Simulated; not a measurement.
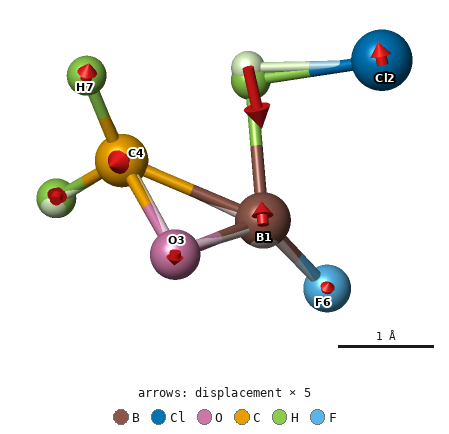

A constrained relaxation of CH3BClFO. The starting structure is drawn faded, the final one solid; red arrows show the displacements, magnified 5 times. The two geometries are superimposed by the best rigid fit.

Style: ball-and-stick. Shown at a tilt.

The reaction that was planned forms Cl2–H5, B1–C4 and breaks B1–Cl2, C4–H5 (atoms numbered from 1 in input order).

Theory: RKS PBE0-D4/def2-SVP.

The input:
```yaml
crystal:
  periodic: [false, false, false]
  atoms:
    - {symbol: B, position_ang: [-0.184000, -0.687400, 0.449500]}
    - {symbol: Cl, position_ang: [1.515100, -1.431900, -0.647300]}
    - {symbol: O, position_ang: [0.076100, 0.323200, 1.275400]}
    - {symbol: C, position_ang: [-0.238500, 0.845000, -0.056100]}
    - {symbol: H, position_ang: [0.579100, -0.221300, -0.964800]}
    - {symbol: F, position_ang: [-1.074800, -1.662000, 0.398700]}
    - {symbol: H, position_ang: [0.547500, 1.528300, -0.365800]}
    - {symbol: H, position_ang: [-1.220600, 1.306200, -0.089500]}
basis:
  gaussian: {orbitals: def2-SVP}
hamiltonian: {xc: pbe0, dispersion: d4}
relax: {f_tol: 0.04, max_steps: 150, escape_saddle: false, constraints: [{distance: [1, 4]}, {distance: [0, 3]}, {distance: [0, 1]}, {distance: [3, 4]}]}
```

Run as
```bash
dft run in.yaml --threads 4 --pin off --events-out ev --progress --plain --max-ram 9574MiB
```

Q: Which element moves most?

A: Hydrogen: up to 0.14 Å, against 0.07 Å for carbon.

Q: What happened in the run?

A: The largest move after the best rigid fit is that of H5, 0.14 Å. By element the largest moves are H 0.14 Å, C 0.07 Å, B 0.05 Å, Cl 0.05 Å, O 0.03 Å, F 0.02 Å. Among the contacts that change: B1–H5 1.673 → 1.497 Å, O3–C4 1.464 → 1.441 Å, B1–O3 1.331 → 1.351 Å, C4–H7 1.087 → 1.098 Å. Among the angles between lasting bonds that change: O3–B1–F6 135.7° → 131.0°, O3–C4–H7 109.1° → 113.6°, O3–C4–H8 111.9° → 114.8°. Over 5 geometry steps the energy falls by 11.3 kJ/mol. Largest force component left free by the constraints: 0.9 eV/Å at the start, 0.005 eV/Å at the end.

Run time: the PBE0-D4/def2-SVP run behind this (8 atoms in its input) took 21 s of wall time on 4 threads of Intel Xeon at 2.5 GHz. The host was shared with other jobs. The program was a development build.
